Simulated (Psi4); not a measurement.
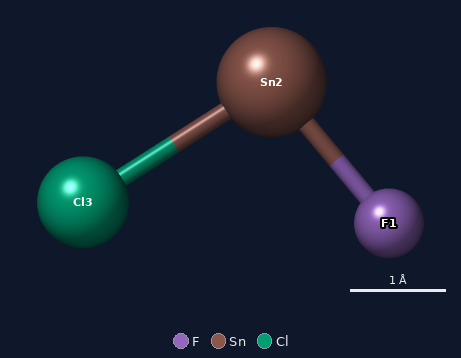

**Figure 1.** The input geometry (ball-and-stick view, seen on its broad side; atoms are numbered from 1 in the order of the input). Sticks mark near contacts. Bond lengths as drawn: Cl–Sn 2.36 Å and F–Sn 1.94 Å.

## SnClF: geometry relaxation (part 1 of 4)

The run: geometry relaxation of SnClF, SMILES [F][Sn][Cl]. Method and program: BP86/def2-TZVP, RKS, core potentials def2 (Psi4 1.11).

The geometry comes from this level: PBE0-D4/def2-TZVP.

**Input file (clfsn.in)**
```
memory 1600 MB

molecule molecule1 {
  0 1
  F     -1.389600     0.223100    -0.744400
  Sn     0.164300     0.898100     0.190700
  Cl     1.214300    -1.186000     0.540500
  units angstrom
  symmetry c1
}

set {
  geom_maxiter 60
}

e, wfn = optimize("bp86/def2-TZVP", return_wfn=True)
```

Run on 1 thread of Intel Xeon (Granite Rapids), 64 GiB of memory available, shared host.

Run as:
```bash
psi4 -i clfsn.in -o clfsn.out -n 1
```

**Output**
```
Psi4 1.11 release

gradient() will perform analytic gradient computation.

   => Loading Basis Set <=

    Name: DEF2-TZVP
    Role: ORBITAL
    Keyword: BASIS

    !!!  WARNING: ECP capability is in beta. Please check occupations closely.  !!!

         ---------------------------------------------------------
                                   SCF
                              RKS Reference
                        1 Threads,   1525 MiB Core
         ---------------------------------------------------------

  ==> Geometry <==

    Molecular point group: c1
    Full point group: Cs

    Geometry (in Angstrom), charge = 0, multiplicity = 1:

       Center              X                  Y                   Z               Mass
    ------------   -----------------  -----------------  -----------------  -----------------
         F           -1.833174743210    -0.182944296425    -0.000000000000    18.998403162730
         SN          -0.020795911405     0.495233549000    -0.000000000000   119.902201630000
         CL           1.067260305648    -1.598678225296     0.000000000000    34.968852682000

  Running in c1 symmetry.

  Rotational constants: A =      0.29846  B =      0.10115  C =      0.07555 [cm^-1]
  Rotational constants: A =   8947.51212  B =   3032.39468  C =   2264.82464 [MHz]
  Nuclear repulsion =  163.101645758871712

  Charge       = 0
  Multiplicity = 1
  Electrons    = 48
  Nalpha       = 24
  Nbeta        = 24

  ==> Algorithm <==

  SCF Algorithm Type is DF.
  DIIS enabled.
  MOM disabled.
  Fractional occupation disabled.
  Guess Type is SAD.
  Energy threshold   = 1.00e-08
  Density threshold  = 1.00e-08
  Integral threshold = 1.00e-12

  ==> Primary Basis <==

  Basis Set: DEF2-TZVP
    Blend: DEF2-TZVP
    Number of shells: 40
    Number of basis functions: 118
    Number of Cartesian functions: 137
    Spherical Harmonics?: true
    Max angular momentum: 3

  Core potential: DEF2-TZVP
    Number of shells: 4
    Number of ECP primitives: 18
    Number of ECP core electrons: 28
    Max angular momentum: 3

  ==> DFT Potential <==

   => LibXC <=

    Version 7.1.2

   => Composite Functional: BP86 <=

    BP86 GGA Exchange-Correlation Functional

    Deriv               =              1
    GGA                 =           TRUE
    Meta                =          FALSE

    Exchange Hybrid     =          FALSE
    MP2 Hybrid          =          FALSE

   => Exchange Functionals <=

    1.0000     XC_GGA_X_B88

   => Correlation Functionals <=

    1.0000     XC_GGA_C_P86

   => LibXC Density Thresholds  <==

    XC_GGA_C_P86:  1.00E-15
    XC_GGA_X_B88:  1.00E-15

   => Molecular Quadrature <=

    Radial Scheme          =       TREUTLER
    Pruning Scheme         =           NONE
    Nuclear Scheme         =       TREUTLER

    Blocking Scheme        =         OCTREE
    BS radius alpha        =              1
    Pruning alpha          =              1
    Radial Points          =             75
    Spherical Points       =            302
    Total Points           =          65113
    Total Blocks           =            575
    Max Points             =            256
    Max Functions          =            111
    Weights Tolerance      =       1.00E-15

   => Loading Basis Set <=

    Name: (DEF2-TZVP AUX)
    Role: JKFIT
    Keyword: DF_BASIS_SCF

  ==> Integral Setup <==

  DFHelper Memory: AOs need 0.047 GiB; user supplied 0.953 GiB.
  SCF_SUBTYPE=INCORE selected. In-core MEM_DF algorithm will be used.
  Using in-core AOs.

  ==> MemDFJK: Density-Fitted J/K Matrices <==

    J tasked:                   Yes
    K tasked:                    No
    wK tasked:                   No
    Memory [MiB]:               975
    Algorithm:                 Core
    Schwarz Cutoff:           1E-12
    Mask sparsity (%):       3.5766
    Fitting Condition:        1E-10

   => Auxiliary Basis Set <=

  Basis Set: (DEF2-TZVP AUX)
    Blend: DEF2-UNIVERSAL-JKFIT
    Number of shells: 109
    Number of basis functions: 423
    Number of Cartesian functions: 557
    Spherical Harmonics?: true
    Max angular momentum: 5

  Cached 100.0% of DFT collocation blocks in 0.165 [GiB].

  Minimum eigenvalue in the overlap matrix is 4.1286724428E-03.
  Reciprocal condition number of the overlap matrix is 1.0120945811E-03.
    Using symmetric orthogonalization.

  ==> Pre-Iterations <==

  SCF Guess: Superposition of Atomic Densities via on-the-fly atomic UHF (no occupation information).

 WARNING: Atomic UHF is not converging! Try casting from a smaller basis or call Rob at CCMST.
   -------------------------
    Irrep   Nso     Nmo
   -------------------------
     A        118     118
   -------------------------
    Total     118     118
   -------------------------

  ==> Iterations <==

                           Total Energy        Delta E     RMS |[F,P]|

   @DF-RKS iter SAD:  -773.35413071285109   -7.73354e+02   0.00000e+00
   @DF-RKS iter   1:  -774.39450430247371   -1.04037e+00   7.30163e-03 ADIIS/DIIS
   @DF-RKS iter   2:  -772.90677067418608    1.48773e+00   1.82538e-02 ADIIS/DIIS
   @DF-RKS iter   3:  -774.54060047032362   -1.63383e+00   5.00198e-03 ADIIS/DIIS
   @DF-RKS iter   4:  -774.66527781790592   -1.24677e-01   1.37120e-03 ADIIS/DIIS
   @DF-RKS iter   5:  -774.66956394572117   -4.28613e-03   6.96536e-04 ADIIS/DIIS
   @DF-RKS iter   6:  -774.67265026505424   -3.08632e-03   2.58580e-04 ADIIS/DIIS
   @DF-RKS iter   7:  -774.67302605550526   -3.75790e-04   9.05517e-05 DIIS
   @DF-RKS iter   8:  -774.67307161347549   -4.55580e-05   1.01539e-05 DIIS
   @DF-RKS iter   9:  -774.67307224879755   -6.35322e-07   2.62280e-06 DIIS
   @DF-RKS iter  10:  -774.67307228879781   -4.00003e-08   6.70668e-07 DIIS
   @DF-RKS iter  11:  -774.67307229094013   -2.14231e-09   1.45036e-07 DIIS
   @DF-RKS iter  12:  -774.67307229106086   -1.20735e-10   5.71670e-08 DIIS
   @DF-RKS iter  13:  -774.67307229107917   -1.83036e-11   1.51440e-08 DIIS
   @DF-RKS iter  14:  -774.67307229108030   -1.13687e-12   2.42842e-09 DIIS
  Energy and wave function converged.

  ==> Post-Iterations <==

   Electrons on quadrature grid:
      Ntotal   =   48.0000021391 ; deviation = 2.139e-06

    Orbital Energies [Eh]
    ---------------------

    Doubly Occupied:

       1A   -100.700962     2A    -24.237347     3A     -9.166521
       4A     -6.984955     5A     -6.982129     6A     -6.980535
       7A     -4.938086     8A     -3.323053     9A     -3.315912
      10A     -3.313447    11A     -1.051091    12A     -0.984219
      13A     -0.981865    14A     -0.979773    15A     -0.974070
      16A     -0.954739    17A     -0.729778    18A     -0.457047
      19A     -0.352907    20A     -0.339751    21A     -0.335269
      22A     -0.291932    23A     -0.284756    24A     -0.268302

    Virtual:

      25A     -0.138308    26A     -0.057838    27A     -0.043849
      28A      0.083134    29A      0.089294    30A      0.097777
      31A      0.132222    32A      0.147174    33A      0.160638
      34A      0.166959    35A      0.184435    36A      0.208262
      37A      0.328643    38A      0.330291    39A      0.338015
      40A      0.384799    41A      0.389087    42A      0.440408
      43A      0.447944    44A      0.456956    45A      0.558349
      46A      0.593407    47A      0.617058    48A      0.618847
      49A      0.627654    50A      0.667492    51A      0.668275
      52A      0.745336    53A      0.746812    54A      0.769360
      55A      0.817116    56A      0.817318    57A      0.918802
      58A      0.942762    59A      0.978529    60A      1.010496
      61A      1.023153    62A      1.050020    63A      1.100593
      64A      1.214664    65A      1.663103    66A      1.667198
      67A      1.758438    68A      1.775875    69A      1.796862
      70A      1.903823    71A      1.906396    72A      1.984556
      73A      1.985600    74A      2.007113    75A      2.007730
      76A      2.019041    77A      2.044249    78A      2.046725
      79A      2.056009    80A      2.121172    81A      2.148806
      82A      2.156490    83A      2.159281    84A      2.225881
      85A      2.282241    86A      2.282338    87A      2.349351
      88A      2.378371    89A      2.446406    90A      2.482040
      91A      2.590508    92A      3.115535    93A      3.125563
      94A      3.165472    95A      3.468282    96A      3.855450
      97A      6.756262    98A      6.758769    99A      6.762510
     100A      6.763175   101A      6.766864   102A      6.775628
     103A      6.788738   104A      8.137591   105A      8.143550
     106A      8.268362   107A      8.287069   108A      8.531449
     109A     10.513498   110A     10.522234   111A     10.679093
     112A     24.657509   113A     35.971014   114A     36.662105
     115A     36.788241   116A     36.825591   117A     56.310667
     118A    113.945082

    Final Occupation by Irrep:
              A
    DOCC [    24 ]
    NA   [    24 ]
    NB   [    24 ]

  @DF-RKS Final Energy:  -774.67307229108030

   => Energetics <=

    Nuclear Repulsion Energy =            163.1016457588717117
    One-Electron Energy =               -1477.4229151173954051
    Two-Electron Energy =                 596.6225321912072559
    DFT Exchange-Correlation Energy =     -56.9743351237638151
    Empirical Dispersion Energy =           0.0000000000000000
    VV10 Nonlocal Energy =                  0.0000000000000000
    Total Energy =                       -774.6730722910803024

Computation Completed

Properties will be evaluated at   0.000000,   0.000000,   0.000000 [a0]

Properties computed using the SCF density matrix

 Multipole Moments:

 ------------------------------------------------------------------------------------
     Multipole            Electronic (a.u.)      Nuclear  (a.u.)        Total (a.u.)
 ------------------------------------------------------------------------------------

 L = 1.  Multiply by 2.5417464519 to convert [e a0] to [Debye]
 Dipole X            :         -1.7693209            2.2437521            0.4744311
 Dipole Y            :         35.0867531          -33.8806926            1.2060604
 Dipole Z            :         -0.0000000            0.0000000           -0.0000000
 Magnitude           :                                                    1.2960196

 ------------------------------------------------------------------------------------

	total time  =          2 seconds =       0.03 minutes

         ------------------------------------------------------------
                                   SCF GRAD
         ------------------------------------------------------------

  ==> Geometry <==

    Molecular point group: c1
    Full point group: Cs

    Geometry (in Angstrom), charge = 0, multiplicity = 1:

       Center              X                  Y                   Z               Mass
    ------------   -----------------  -----------------  -----------------  -----------------
         F           -1.833174743210    -0.182944296425    -0.000000000000    18.998403162730
         SN          -0.020795911405     0.495233549000    -0.000000000000   119.902201630000
         CL           1.067260305648    -1.598678225296     0.000000000000    34.968852682000

  Nuclear repulsion =  163.101645758871712

  ==> Basis Set <==

  Basis Set: DEF2-TZVP
    Blend: DEF2-TZVP
    Number of shells: 40
    Number of basis functions: 118
    Number of Cartesian functions: 137
    Spherical Harmonics?: true
    Max angular momentum: 3

  Core potential: DEF2-TZVP
    Number of shells: 4
    Number of ECP primitives: 18
    Number of ECP core electrons: 28
    Max angular momentum: 3

  ==> DFJKGrad: Density-Fitted SCF Gradients <==

    Gradient:                    1
    J tasked:                  Yes
    K tasked:                   No
    wK tasked:                  No
    Integrals threads:           1
    Memory [MiB]:             1144
    Schwarz Cutoff:          1E-12
    Fitting Condition:       1E-10

   => Auxiliary Basis Set <=

  Basis Set: (DEF2-TZVP AUX)
    Blend: DEF2-UNIVERSAL-JKFIT
    Number of shells: 109
    Number of basis functions: 423
    Number of Cartesian functions: 557
    Spherical Harmonics?: true
    Max angular momentum: 5

   => Molecular Quadrature <=

    Radial Scheme          =       TREUTLER
    Pruning Scheme         =           NONE
    Nuclear Scheme         =       TREUTLER

    Blocking Scheme        =         OCTREE
    BS radius alpha        =              1
    Pruning alpha          =              1
    Radial Points          =             75
    Spherical Points       =            302
    Total Points           =          65113
    Total Blocks           =            575
    Max Points             =            256
    Max Functions          =            111
    Weights Tolerance      =       1.00E-15

  -Total Gradient:
     Atom            X                  Y                   Z
    ------   -----------------  -----------------  -----------------
       1        0.011552040120     0.003721406543     0.000000000084
       2       -0.007652044392    -0.009963454631    -0.000000000086
       3       -0.003602326082     0.006060371458     0.000000000002

	total time  =          2 seconds =       0.03 minutes

    			-----------------------------------------

    			 OPTKING 3.0: for geometry optimizations

    			        with contributions from

    			-----------------------------------------

	                            ===> Fragment 1 <==

	 Z (Atomic Numbers)          Masses                          Geom
	       9.000000            18.998403         -3.46419820 -0.34571462 -0.00000000
	      50.000000            119.902202        -0.03929858  0.93585578 -0.00000000
	      17.000000            34.968853          2.01682968 -3.02106401  0.00000000

	 - Coordinate -           - BOHR/RAD -       - ANG/DEG -
	 R(1,2)           =         3.656824           1.935108
	 R(2,3)           =         4.459246           2.359732
	 B(1,2,3)         =         1.691961          96.942222

	        --- Internal Coordinate Step in ANG or DEG, aJ/ANG or AJ/DEG ---
	-------------------------------------------------------------------------------
	           Coordinate      Previous         Force          Change          New
	           ----------      --------        ------          ------        ------
	               R(1,2)       1.93511        0.09912        0.03548       1.97059
	               R(2,3)       2.35973        0.05895        0.02957       2.38931
	             B(1,2,3)      96.94222        0.00014        0.42465      97.36687
	-------------------------------------------------------------------------------

	                                 ==> Convergence Check <==

	Measures of convergence in internal coordinates in au.

	Criteria marked as inactive (o), active & met (*), and active & unmet ( ).

	----------------------------------------------------------------------------------------------~
	   Step    Total Energy     Delta E     Max Force     RMS Force      Max Disp      RMS Disp   ~
	----------------------------------------------------------------------------------------------~
	  Convergence Criteria     1.00e-06 *    3.00e-04 *             o    1.20e-03 *             o~
	----------------------------------------------------------------------------------------------~
	     1    -774.67307229   -7.75e+02      1.20e-02      8.15e-03 o    6.70e-02      5.06e-02 o  ~
	----------------------------------------------------------------------------------------------

Next Geometry in Ang
	Fragment 1 (Ang)

	    F  -1.8636882499  -0.1761102722  -0.0000000000
	   Sn  -0.0141809871   0.5039880789  -0.0000000000
	   Cl   1.0911588880  -1.6142667795   0.0000000000

    Structure for next step:
    Molecular point group: c1
    Full point group: Cs

    Geometry (in Angstrom), charge = 0, multiplicity = 1:

    F           -1.869722329256    -0.179759038964    -0.000000000000
    SN          -0.020215066372     0.500339312109    -0.000000000000
    CL           1.085124808720    -1.617915546272     0.000000000000

gradient() will perform analytic gradient computation.

  ==> Geometry <==

    Molecular point group: c1
    Full point group: Cs

    Geometry (in Angstrom), charge = 0, multiplicity = 1:

       Center              X                  Y                   Z               Mass
    ------------   -----------------  -----------------  -----------------  -----------------
         F           -1.869722329256    -0.179759038964    -0.000000000000    18.998403162730
         SN          -0.020215066372     0.500339312109    -0.000000000000   119.902201630000
         CL           1.085124808720    -1.617915546272     0.000000000000    34.968852682000

  Running in c1 symmetry.

  Rotational constants: A =      0.28957  B =      0.09824  C =      0.07336 [cm^-1]
  Rotational constants: A =   8681.08449  B =   2945.25802  C =   2199.14678 [MHz]
  Nuclear repulsion =  160.640333023406612

  Charge       = 0
  Multiplicity = 1
  Electrons    = 48
  Nalpha       = 24
  Nbeta        = 24

  ==> Algorithm <==

  SCF Algorithm Type is DF.
  DIIS enabled.
  MOM disabled.
  Fractional occupation disabled.
  Guess Type is READ.
  Energy threshold   = 1.00e-08
  Density threshold  = 1.00e-08
  Integral threshold = 1.00e-12

   => Molecular Quadrature <=

    Radial Scheme          =       TREUTLER
    Pruning Scheme         =           NONE
    Nuclear Scheme         =       TREUTLER

    Blocking Scheme        =         OCTREE
    BS radius alpha        =              1
    Pruning alpha          =              1
    Radial Points          =             75
    Spherical Points       =            302
    Total Points           =          65122
    Total Blocks           =            578
    Max Points             =            256
    Max Functions          =            111
    Weights Tolerance      =       1.00E-15

   => Loading Basis Set <=

    Name: DEF2-TZVP
    Role: ORBITAL
    Keyword: BASIS

    !!!  WARNING: ECP capability is in beta. Please check occupations closely.  !!!

  Reading orbitals from file s0/clfsn.molecule1.478555.180.npy, no projection.
```

The Psi4 run behind this (3 atoms in its input) took 17 s on one thread of Intel Xeon 6975P-C (Granite Rapids). The machine was shared with other jobs, which can slow a run.
